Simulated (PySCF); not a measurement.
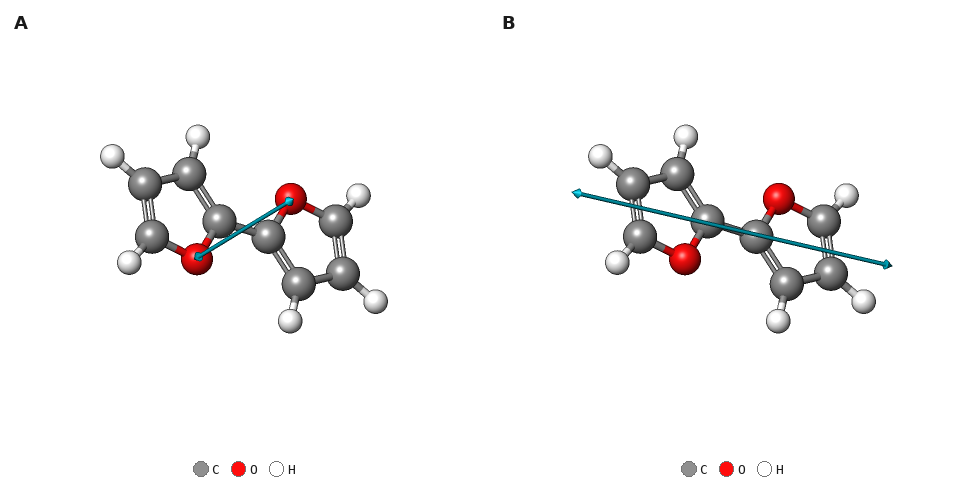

The double arrows show the directions of two transition dipoles from the ground state (lengths mean nothing). The computed structure is the end point of a PBE0-D3(BJ)/def2-SVP optimisation. No frequency run is at hand to confirm it as a minimum. Properties computed with TDDFT CAM-B3LYP/def2-SVPD, vertical, gas phase, core orbitals frozen in the response (PySCF 2.14.0).

**One belongs to singlet state 1 and one to singlet state 4. Which is which?**

A: state 4, 6.35 eV (195 nm), oscillator strength 0.024, mainly HOMO → LUMO+2 (weight 0.89); polarised normal to the molecular plane.
B: state 1, 4.64 eV (267 nm), oscillator strength 0.59, mainly HOMO → LUMO (weight 0.98).

Run time: the TDDFT CAM-B3LYP/def2-SVPD run behind this (16 atoms in its input) took 1.7 min of wall time on one thread of Intel Xeon Platinum 8259CL, with a peak memory of 1.3 GiB. The host was shared, so the time is rough.
